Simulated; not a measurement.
Geometry relaxation, with input and output: Al₁₈W (part 1 of 3)

- system: Al₁₈W (slab, 19 atoms in the cell)
- method: DFT PBE-D3(BJ), scalar-relativistic, plane waves, PAW, PAW set soft_1, no spin polarisation

The input holds or restrains some coordinates. It belongs to a series of runs on one base structure; here: end point B relaxed. Figures and captions count atoms from 1; the log counts them from 0 in places.

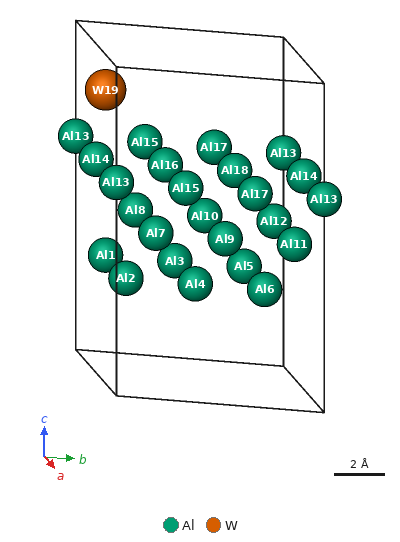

Figure 1. The starting structure (spheres-only view of the cell of the calculation, with the vacuum cut short, seen slightly off an axis; atoms are numbered from 1 in the order of the input). An atom can appear more than once, as a periodic image.

Summary

- outcome: converged under the restraints of the input
- electrons treated: 68
- free energy: −20056.9659 eV
- Fermi energy: 1.381 eV
- final volume: 753.28 Å³
- largest force (length of the vector) at the end, held atoms and coordinates included: 0.140 eV/Å
- hardware: 2 threads of Arm Neoverse V1, 24 GiB of memory available, shared host
- wall time: 3.5 min (CPU time 6.9 min)
- peak memory: 0.97 GiB

Notes

Warnings of the run: the exchange-correlation potential is rough where the density is thin. Spin–orbit coupling is left out, which matters for W.

Input
```yaml
crystal:
  lattice:
    - [5.727565, 0.0, 0.0]
    - [4.295674, 7.440325, 0.0]
    - [0.0, 0.0, 17.676537]
  atoms:
    - { symbol: Al, position: [0.16666666, 0.11111111, 0.05657217] }
    - { symbol: Al, position: [0.66666665, 0.11111111, 0.05657217] }
    - { symbol: Al, position: [0.16666664, 0.44444445, 0.05657217] }
    - { symbol: Al, position: [0.66666663, 0.44444445, 0.05657217] }
    - { symbol: Al, position: [0.16666662, 0.77777779, 0.05657217] }
    - { symbol: Al, position: [0.66666661, 0.77777779, 0.05657217] }
    - { symbol: Al, position: [-0.16666668, 0.22222223, 0.18885309] }
    - { symbol: Al, position: [0.33333332, 0.22222223, 0.18885309] }
    - { symbol: Al, position: [-0.1666667, 0.55555556, 0.18885309] }
    - { symbol: Al, position: [0.33333329, 0.55555556, 0.18885309] }
    - { symbol: Al, position: [-0.16666672, 0.8888889, 0.18885309] }
    - { symbol: Al, position: [0.33333327, 0.8888889, 0.18885309] }
    - { symbol: Al, position: [0.0, 0.0, 0.32113401] }
    - { symbol: Al, position: [0.49999999, 0.0, 0.32113401] }
    - { symbol: Al, position: [-2.0e-08, 0.33333334, 0.32113401] }
    - { symbol: Al, position: [0.49999997, 0.33333334, 0.32113401] }
    - { symbol: Al, position: [-4.0e-08, 0.66666668, 0.32113401] }
    - { symbol: Al, position: [0.49999995, 0.66666668, 0.32113401] }
    - { symbol: W, position: [0.1666666, 1.11111113, 0.45634149] }
basis:
  ecutwfc: 420.0
kpoints:
  mp_grid: { grid: [4, 3, 1] }
hamiltonian:
  xc: pbe
  dispersion: d3bj
  pseudopotentials: { kind: paw, paw: { folder: soft_1 } }
scf:
  occupations: { method: gaussian, width: 0.1 }
  lower_state_search: "off"
relax:
  f_tol: 0.03
  max_steps: 60
  adjacent_minimum: "off"
  constraints: [{ sites: [0, 1, 2, 3, 4, 5] }]
output:
  write_density: true
  write_potential: true
  elf: true
  volumetric_format: npy
```

Launched with:
```bash
dft run input.yaml --threads 2 --pin off --max-ram 5120MiB --backend cpu --events-out ev --progress --plain --runs-dir out
```

Log
```
Engine: dft, aarch64-unknown-linux-gnu
Pseudopotentials: kind: paw
Pseudopotential: Al, paw, valence charge 3, recommended cutoff 420 eV (normal), [file]
Pseudopotential: W, paw, valence charge 14, recommended cutoff 420 eV (normal), [file]
Functional definition: PBE
  parameter kappa = 0.804
  parameter beta = 0.06672455060314922
  exchange = pbe_x(kappa = kappa, mu = beta*pi^2/3)
  correlation = pbe_c(beta = beta)
Crystal: 19 atoms, lattice volume = 753.285 Å³
Basis set: ecut = 420 eV, 14769 PW (Γ), exchange–correlation on 80×120×240 points (8 copies of the dense FFT grid, shifted against one another)
Bands: 53, of which v1, the nominal top of the filled ones, is band 34 counted from 1 (33 counted from 0)
Symmetry: 1 space group operations
Space group: P1 (ITA 1), of the structure as read, at distance tolerance 9.1e-5 Å
k-points: 7 of 12 (time reversal used)
Non-local potential: Al, projectors of the file, l = 0: 2, l = 1: 2, l = 2: 1
Non-local potential: W, projectors of the file, l = 0: 3, l = 1: 2, l = 2: 2, l = 3: 1
PAW form: soft (Blöchl's): semilocal exchange-correlation on the pseudo side does not see the compensation charge
PAW one-centre angular grid: Al, 110 points (default); XC on 64 Gauss nodes
PAW one-centre angular grid: W, 590 points (default); XC on 64 Gauss nodes
Initial density: superposition of atomic densities (neutral atoms: chi_scale 0, normalization atom)
Initial wavefunctions: pseudopotential atomic-orbital guess
Functional: x = pbe(κ = 0.804, μ = 0.2195149727645171), c = pbe(β = 0.06672455060314922)
SCF iter   1: F=—  HF=-20060.348297 eV  |F-HF|=—  |Δ(HF+E_count)|=         —  Δρ=3.62e-2  dr2=9.46e1  ethr=3.10e-3  ⟨swp⟩=9.1  Hψ=2125  notcnv=0
preconditioner: auto → LDOS  [metal: Δε(μ)=0.061 eV  Ē_g=5.837 eV  σ=0.100 eV  W_gap=0.33  n_scr=76 (ndim 8)  ℏωp=10.5 eV  f_vac=0.385  D(μ)=11.51/eV (n_scr^D=60)  β→1.0]
SCF iter   2: F=—  HF=-20056.277944 eV  |F-HF|=—  |Δ(HF+E_count)|=    4.07e0  Δρ=4.10e-2  dr2=6.82e1  ethr=3.10e-3  ⟨swp⟩=4.0  Hψ=869  notcnv=0  defer=78
SCF iter   3: F=—  HF=-20055.186815 eV  |F-HF|=—  |Δ(HF+E_count)|=    1.09e0  Δρ=1.83e-2  dr2=1.39e1  ethr=3.10e-3  ⟨swp⟩=3.0  Hψ=791  notcnv=0  defer=65
SCF iter   4: F=—  HF=-20054.737838 eV  |F-HF|=—  |Δ(HF+E_count)|=   4.49e-1  Δρ=6.01e-3  dr2=1.60e0  ethr=3.10e-3  ⟨swp⟩=2.0  Hψ=397  notcnv=0  defer=65
SCF iter   5: F=—  HF=-20054.697199 eV  |F-HF|=—  |Δ(HF+E_count)|=   4.06e-2  Δρ=2.36e-3  dr2=6.14e-2  ethr=2.36e-3  ⟨swp⟩=1.0  Hψ=306  notcnv=0  defer=65
SCF iter   6: F=—  HF=-20054.694784 eV  |F-HF|=—  |Δ(HF+E_count)|=   2.41e-3  Δρ=1.18e-3  dr2=5.48e-2  ethr=9.03e-5  ⟨swp⟩=2.4  Hψ=515  notcnv=0  defer=59
SCF iter   7: F=—  HF=-20054.694509 eV  |F-HF|=—  |Δ(HF+E_count)|=   2.76e-4  Δρ=3.82e-4  dr2=6.43e-3  ethr=8.06e-5  ⟨swp⟩=1.1  Hψ=313  notcnv=0  defer=59
SCF iter   8: F=—  HF=-20054.694331 eV  |F-HF|=—  |Δ(HF+E_count)|=   1.78e-4  Δρ=1.45e-4  dr2=6.80e-4  ethr=9.46e-6  ⟨swp⟩=1.3  Hψ=399  notcnv=0  defer=59
SCF iter   9: F=—  HF=-20054.694348 eV  |F-HF|=—  |Δ(HF+E_count)|=   1.68e-5  Δρ=4.53e-5  dr2=3.11e-5  ethr=9.99e-7  ⟨swp⟩=1.9  Hψ=360  notcnv=0  defer=59
SCF iter  10: F=-20054.694355 eV  HF=-20054.694363 eV  |F-HF|=7.83e-6  |Δ(HF+E_count)|=   1.52e-5  Δρ=3.27e-5  dr2=1.48e-5  ethr=3.31e-8  ⟨swp⟩=17.1  Hψ=3730  notcnv=0
SCF 1 converged in 10 iterations: F = -20054.694355 eV  dr2 = 1.48e-5
  greatest PAW one-centre occupation: 0.999 electrons in one spin orbital (limit 2), on the W atom at site 18 (counted from 0), in its partial waves of l = 0
relax step   1: F+E_penalty+E_count = -20054.69435498 eV  Δ(F+E_penalty+E_count) = +0.000e0 eV  max|allowed force component| = 4.151e0 eV/Å  Δτ_max = 0.0000 Å  (10 SCF iters, dr2 threshold 2.25e-5 eV, accepted)
Initial density: handed on by an earlier stage of this run
Initial wavefunctions: those handed on with the density
iter 1 solved again at ethr=9.71e-4 eV; its pass at ethr=3.10e-3 eV (dr2=6.60e-1 eV) is discarded
SCF iter   1: F=—  HF=-20055.694175 eV  |F-HF|=—  |Δ(HF+E_count)|=         —  Δρ=6.52e-3  dr2=7.33e-1  ethr=9.71e-4  ⟨swp⟩=1.0  Hψ=1273  notcnv=0  defer=59
eigensolver tolerance schedule calibrated: the retry pair's looser diagonalisation under-reported the residual by θ = 0.10 (0.20/decade); ethr = c·dr2/N_el runs at the constant in force after the calibration composes with the one it found (an armed cap, an earlier calibration), c = 2.6e-2
preconditioner: auto → LDOS  [metal: Δε(μ)=0.023 eV  Ē_g=5.509 eV  σ=0.100 eV  W_gap=0.13  n_scr=76 (ndim 8)  ℏωp=10.5 eV  f_vac=0.411  D(μ)=15.04/eV (n_scr^D=90)  β→1.0]
SCF iter   2: F=—  HF=-20055.623136 eV  |F-HF|=—  |Δ(HF+E_count)|=   7.10e-2  Δρ=3.74e-3  dr2=4.23e-1  ethr=2.79e-4  ⟨swp⟩=3.0  Hψ=659  notcnv=0  defer=59
SCF iter   3: F=—  HF=-20055.602391 eV  |F-HF|=—  |Δ(HF+E_count)|=   2.07e-2  Δρ=9.69e-4  dr2=1.23e-2  ethr=1.61e-4  ⟨swp⟩=2.0  Hψ=599  notcnv=0  defer=59
SCF iter   4: F=—  HF=-20055.601005 eV  |F-HF|=—  |Δ(HF+E_count)|=   1.39e-3  Δρ=4.95e-4  dr2=2.59e-3  ethr=4.70e-6  ⟨swp⟩=3.3  Hψ=693  notcnv=0  defer=59
SCF iter   5: F=—  HF=-20055.601031 eV  |F-HF|=—  |Δ(HF+E_count)|=   2.64e-5  Δρ=1.76e-4  dr2=4.54e-4  ethr=9.89e-7  ⟨swp⟩=2.0  Hψ=549  notcnv=0  defer=59
SCF iter   6: F=-20055.601035 eV  HF=-20055.601057 eV  |F-HF|=2.20e-5  |Δ(HF+E_count)|=   2.64e-5  Δρ=4.89e-5  dr2=4.78e-5  ethr=3.81e-8  ⟨swp⟩=13.0  Hψ=3235  notcnv=0
SCF 2 converged in 6 iterations: F = -20055.601035 eV  dr2 = 4.78e-5
relax step   2: F+E_penalty+E_count = -20055.60103543 eV  Δ(F+E_penalty+E_count) = -9.067e-1 eV  max|allowed force component| = 3.446e0 eV/Å  Δτ_max = 0.1949 Å  (6 SCF iters, dr2 threshold 1.00e-4 eV, accepted)
SCF iter   1: F=—  HF=-20056.104549 eV  |F-HF|=—  |Δ(HF+E_count)|=         —  Δρ=1.07e-2  dr2=4.66e0  ethr=3.10e-3  ⟨swp⟩=4.0  Hψ=895  notcnv=0  defer=59
preconditioner: auto → LDOS  [metal: Δε(μ)=0.041 eV  Ē_g=5.551 eV  σ=0.100 eV  W_gap=0.23  n_scr=76 (ndim 8)  ℏωp=10.5 eV  f_vac=0.420  D(μ)=10.83/eV (n_scr^D=52)  β→1.0]
SCF iter   2: F=—  HF=-20055.929874 eV  |F-HF|=—  |Δ(HF+E_count)|=   1.75e-1  Δρ=3.35e-3  dr2=1.61e-1  ethr=3.10e-3  ⟨swp⟩=1.7  Hψ=433  notcnv=0  defer=59
SCF iter   3: F=—  HF=-20055.930142 eV  |F-HF|=—  |Δ(HF+E_count)|=   2.69e-4  Δρ=2.45e-3  dr2=9.80e-2  ethr=2.37e-4  ⟨swp⟩=2.6  Hψ=571  notcnv=0  defer=65
SCF iter   4: F=—  HF=-20055.923390 eV  |F-HF|=—  |Δ(HF+E_count)|=   6.75e-3  Δρ=7.64e-4  dr2=1.86e-2  ethr=1.44e-4  ⟨swp⟩=1.0  Hψ=371  notcnv=0  defer=60
SCF iter   5: F=—  HF=-20055.922977 eV  |F-HF|=—  |Δ(HF+E_count)|=   4.14e-4  Δρ=1.73e-4  dr2=2.18e-4  ethr=2.74e-5  ⟨swp⟩=1.3  Hψ=305  notcnv=0  defer=60
SCF iter   6: F=—  HF=-20055.923089 eV  |F-HF|=—  |Δ(HF+E_count)|=   1.12e-4  Δρ=5.56e-5  dr2=6.68e-5  ethr=3.20e-7  ⟨swp⟩=3.0  Hψ=559  notcnv=0  defer=60
SCF iter   7: F=-20055.923087 eV  HF=-20055.923090 eV  |F-HF|=2.95e-6  |Δ(HF+E_count)|=   1.19e-6  Δρ=2.15e-5  dr2=7.42e-6  ethr=9.82e-8  ⟨swp⟩=14.0  Hψ=3249  notcnv=0
SCF 3 converged in 7 iterations: F = -20055.923087 eV  dr2 = 7.42e-6
[...]
  Residual-converged pass: ⟨swp⟩=1.0  Hψ=399  notcnv=0  max |occ|·‖R‖ = 7.0e-9 eV (tolerance 1.0e-8 eV)  dr2=7.42e-6  dr2_onsite=5.85e-8  max |Δocc| = 1.9e-10
relax step   3: F+E_penalty+E_count = -20055.92308725 eV  Δ(F+E_penalty+E_count) = -3.221e-1 eV  max|allowed force component| = 2.994e0 eV/Å  Δτ_max = 0.2000 Å  (7 SCF iters, dr2 threshold 1.00e-4 eV, accepted)
preconditioner: auto → LDOS  [metal: Δε(μ)=0.039 eV  Ē_g=5.598 eV  σ=0.100 eV  W_gap=0.22  n_scr=76 (ndim 8)  ℏωp=10.5 eV  f_vac=0.425  D(μ)=11.92/eV (n_scr^D=66)  β→1.0]
relax step   4: F+E_penalty+E_count = -20056.34105637 eV  Δ(F+E_penalty+E_count) = -4.180e-1 eV  max|allowed force component| = 4.268e-1 eV/Å  Δτ_max = 0.1985 Å  (6 SCF iters, dr2 threshold 1.00e-4 eV, accepted)
preconditioner: auto → LDOS  [metal: Δε(μ)=0.047 eV  Ē_g=5.639 eV  σ=0.100 eV  W_gap=0.26  n_scr=76 (ndim 8)  ℏωp=10.5 eV  f_vac=0.432  D(μ)=10.04/eV (n_scr^D=48)  β→1.0]
relax step   5: F+E_penalty+E_count = -20056.43636782 eV  Δ(F+E_penalty+E_count) = -9.531e-2 eV  max|allowed force component| = 1.124e-1 eV/Å  Δτ_max = 0.1630 Å  (8 SCF iters, dr2 threshold 1.14e-5 eV, accepted)
preconditioner: auto → LDOS  [metal: Δε(μ)=0.015 eV  Ē_g=5.595 eV  σ=0.100 eV  W_gap=0.08  n_scr=76 (ndim 8)  ℏωp=10.5 eV  f_vac=0.429  D(μ)=10.64/eV (n_scr^D=52)  β→1.0]
relax step   6: F+E_penalty+E_count = -20056.46953451 eV  Δ(F+E_penalty+E_count) = -3.317e-2 eV  max|allowed force component| = 1.278e-1 eV/Å  Δτ_max = 0.2000 Å  (8 SCF iters, accepted)
preconditioner: auto → LDOS  [metal: Δε(μ)=0.010 eV  Ē_g=5.577 eV  σ=0.100 eV  W_gap=0.06  n_scr=76 (ndim 8)  ℏωp=10.5 eV  f_vac=0.428  D(μ)=11.04/eV (n_scr^D=52)  β→1.0]
relax step   7: F+E_penalty+E_count = -20056.53191522 eV  Δ(F+E_penalty+E_count) = -6.238e-2 eV  max|allowed force component| = 3.309e-1 eV/Å  Δτ_max = 0.1956 Å  (7 SCF iters, dr2 threshold 1.13e-6 eV, accepted)
preconditioner: auto → LDOS  [metal: Δε(μ)=0.033 eV  Ē_g=5.593 eV  σ=0.100 eV  W_gap=0.18  n_scr=76 (ndim 8)  ℏωp=10.5 eV  f_vac=0.427  D(μ)=11.02/eV (n_scr^D=52)  β→1.0]
relax step   8: F+E_penalty+E_count = -20056.63957448 eV  Δ(F+E_penalty+E_count) = -1.077e-1 eV  max|allowed force component| = 4.413e-1 eV/Å  Δτ_max = 0.1951 Å  (5 SCF iters, dr2 threshold 1.00e-4 eV, accepted)
preconditioner: auto → LDOS  [metal: Δε(μ)=0.061 eV  Ē_g=5.586 eV  σ=0.100 eV  W_gap=0.32  n_scr=76 (ndim 8)  ℏωp=10.5 eV  f_vac=0.425  D(μ)=11.35/eV (n_scr^D=52)  β→1.0]
relax step   9: F+E_penalty+E_count = -20056.71526030 eV  Δ(F+E_penalty+E_count) = -7.569e-2 eV  max|allowed force component| = 1.555e-1 eV/Å  Δτ_max = 0.1986 Å  (6 SCF iters, dr2 threshold 1.00e-4 eV, accepted)
eigensolver tolerance schedule calibrated: the retry pair's looser diagonalisation under-reported the residual by θ = 0.12 (0.13/decade); ethr = c·dr2/N_el runs at the constant in force after the calibration composes with the one it found (an armed cap, an earlier calibration), c = 5.9e-2
preconditioner: auto → LDOS  [metal: Δε(μ)=0.044 eV  Ē_g=5.583 eV  σ=0.100 eV  W_gap=0.24  n_scr=76 (ndim 8)  ℏωp=10.5 eV  f_vac=0.425  D(μ)=11.63/eV (n_scr^D=60)  β→1.0]
relax step  10: F+E_penalty+E_count = -20056.76898185 eV  Δ(F+E_penalty+E_count) = -5.372e-2 eV  max|allowed force component| = 1.630e-1 eV/Å  Δτ_max = 0.1935 Å  (7 SCF iters, dr2 threshold 3.00e-6 eV, accepted)
preconditioner: auto → LDOS  [metal: Δε(μ)=0.025 eV  Ē_g=5.608 eV  σ=0.100 eV  W_gap=0.14  n_scr=76 (ndim 8)  ℏωp=10.5 eV  f_vac=0.429  D(μ)=11.83/eV (n_scr^D=64)  β→1.0]
relax step  11: F+E_penalty+E_count = -20056.81243780 eV  Δ(F+E_penalty+E_count) = -4.346e-2 eV  max|allowed force component| = 2.044e-1 eV/Å  Δτ_max = 0.2000 Å  (7 SCF iters, dr2 threshold 3.30e-6 eV, accepted)
preconditioner: auto → LDOS  [metal: Δε(μ)=0.036 eV  Ē_g=5.622 eV  σ=0.100 eV  W_gap=0.20  n_scr=76 (ndim 8)  ℏωp=10.5 eV  f_vac=0.432  D(μ)=11.63/eV (n_scr^D=60)  β→1.0]
relax step  12: F+E_penalty+E_count = -20056.86702249 eV  Δ(F+E_penalty+E_count) = -5.458e-2 eV  max|allowed force component| = 1.338e-1 eV/Å  Δτ_max = 0.1969 Å  (6 SCF iters, dr2 threshold 4.18e-5 eV, accepted)
preconditioner: auto → LDOS  [metal: Δε(μ)=0.014 eV  Ē_g=5.628 eV  σ=0.100 eV  W_gap=0.08  n_scr=76 (ndim 8)  ℏωp=10.5 eV  f_vac=0.433  D(μ)=11.23/eV (n_scr^D=52)  β→1.0]
relax step  13: F+E_penalty+E_count = -20056.91266878 eV  Δ(F+E_penalty+E_count) = -4.565e-2 eV  max|allowed force component| = 1.579e-1 eV/Å  Δτ_max = 0.1963 Å  (6 SCF iters, dr2 threshold 7.67e-6 eV, accepted)
preconditioner: auto → LDOS  [metal: Δε(μ)=0.015 eV  Ē_g=5.631 eV  σ=0.100 eV  W_gap=0.09  n_scr=76 (ndim 8)  ℏωp=10.5 eV  f_vac=0.434  D(μ)=10.46/eV (n_scr^D=52)  β→1.0]
relax step  14: F+E_penalty+E_count = -20056.94439796 eV  Δ(F+E_penalty+E_count) = -3.173e-2 eV  max|allowed force component| = 1.056e-1 eV/Å  Δτ_max = 0.1978 Å  (6 SCF iters, dr2 threshold 1.07e-5 eV, accepted)
eigensolver tolerance schedule calibrated: the retry pair's looser diagonalisation under-reported the residual by θ = 0.12 (0.14/decade); ethr = c·dr2/N_el runs at the constant in force after the calibration composes with the one it found (an armed cap, an earlier calibration), c = 5.3e-2
preconditioner: auto → LDOS  [metal: Δε(μ)=0.075 eV  Ē_g=5.623 eV  σ=0.100 eV  W_gap=0.40  n_scr=76 (ndim 8)  ℏωp=10.5 eV  f_vac=0.433  D(μ)=9.28/eV (n_scr^D=42)  β→1.0]
relax step  15: F+E_penalty+E_count = -20056.96211809 eV  Δ(F+E_penalty+E_count) = -1.772e-2 eV  max|allowed force component| = 6.771e-2 eV/Å  Δτ_max = 0.1873 Å  (6 SCF iters, dr2 threshold 4.99e-6 eV, accepted)
preconditioner: auto → LDOS  [metal: Δε(μ)=0.041 eV  Ē_g=5.630 eV  σ=0.100 eV  W_gap=0.23  n_scr=76 (ndim 8)  ℏωp=10.5 eV  f_vac=0.433  D(μ)=9.74/eV (n_scr^D=44)  β→1.0]
relax step  16: F+E_penalty+E_count = -20056.96500535 eV  Δ(F+E_penalty+E_count) = -2.887e-3 eV  max|allowed force component| = 2.368e-2 eV/Å  Δτ_max = 0.0598 Å  (6 SCF iters, dr2 threshold 1.88e-6 eV, accepted)
preconditioner: auto → LDOS  [metal: Δε(μ)=0.048 eV  Ē_g=5.629 eV  σ=0.100 eV  W_gap=0.26  n_scr=76 (ndim 8)  ℏωp=10.5 eV  f_vac=0.433  D(μ)=9.69/eV (n_scr^D=44)  β→1.0]
relax step  17: F+E_penalty+E_count = -20056.96500576 eV  Δ(F+E_penalty+E_count) = -4.093e-7 eV  max|allowed force component| = 2.367e-2 eV/Å  Δτ_max = 0.0000 Å  (3 SCF iters, accepted)
preconditioner: auto → LDOS  [metal: Δε(μ)=0.047 eV  Ē_g=5.633 eV  σ=0.100 eV  W_gap=0.26  n_scr=76 (ndim 8)  ℏωp=10.5 eV  f_vac=0.433  D(μ)=9.58/eV (n_scr^D=42)  β→1.0]
relax step  18: F+E_penalty+E_count = -20056.96586599 eV  Δ(F+E_penalty+E_count) = -8.602e-4 eV  max|allowed force component| = 1.670e-2 eV/Å  Δτ_max = 0.0289 Å  (6 SCF iters, accepted)
```

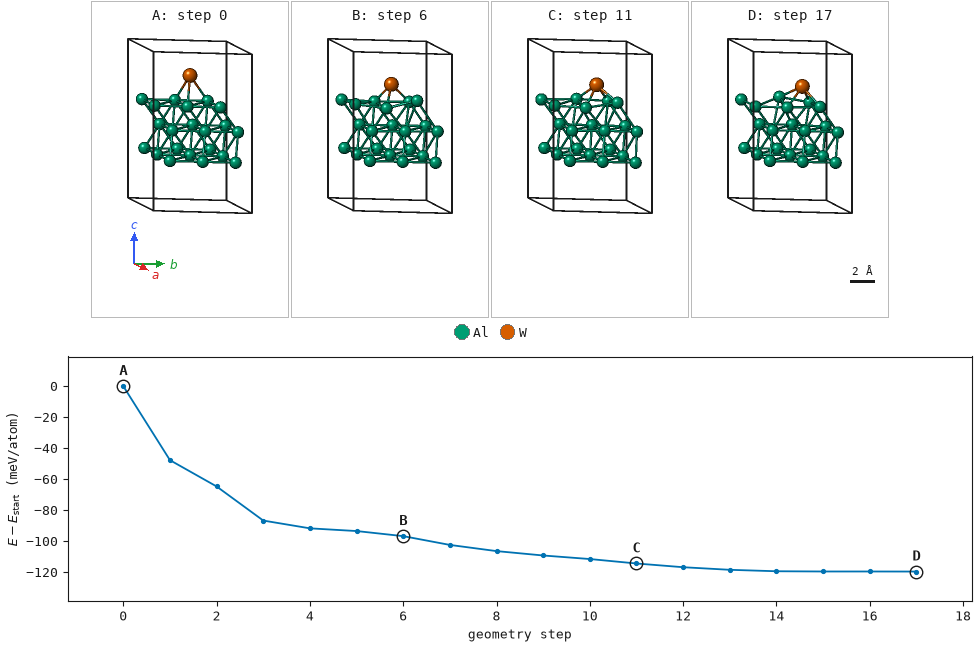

Figure 2. Frames of the restrained relaxation (ball-and-stick view of the cell of the calculation, with the vacuum cut short (origin shifted), seen slightly off an axis) above the curves, on which the letters mark them (the first geometry is step 0 here and step 1 in the log).

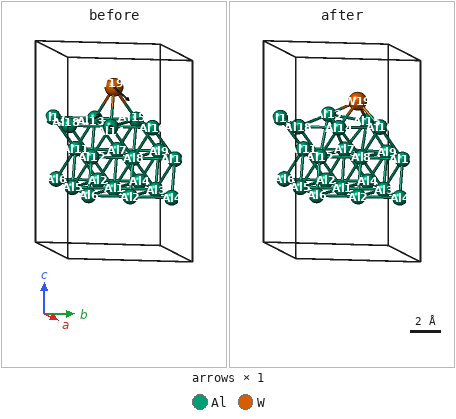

Figure 3. Before (left) and after (right) the restrained relaxation, at one scale (ball-and-stick view of the cell of the calculation, with the vacuum cut short (origin shifted), seen slightly off an axis). The black arrows give the displacements, at true length. The largest move is that of W19, 1.49 Å. Largest moves by element: W 1.49 Å, Al 0.64 Å. The cell doesn't change. Distances before and after: Al16–W19 4.080 → 2.534 Å, Al14–Al15 2.864 → 3.561 Å, Al11–Al13 2.864 → 3.473 Å, Al13–Al17 2.864 → 3.382 Å. New near contacts form: Al16–W19 (4.08 → 2.53 Å). Among the angles that change: Al14–W19–Al15 59.0° → 93.1°, Al13–W19–Al14 59.0° → 66.1°, Al13–W19–Al15 59.0° → 63.7°. Over 17 geometry steps the energy falls by 120 meV per atom. Largest force component left free by the constraints: 4.2 eV/Å at the start, 0.017 eV/Å at the end. (Atoms are counted from 1 in the order of the input.)
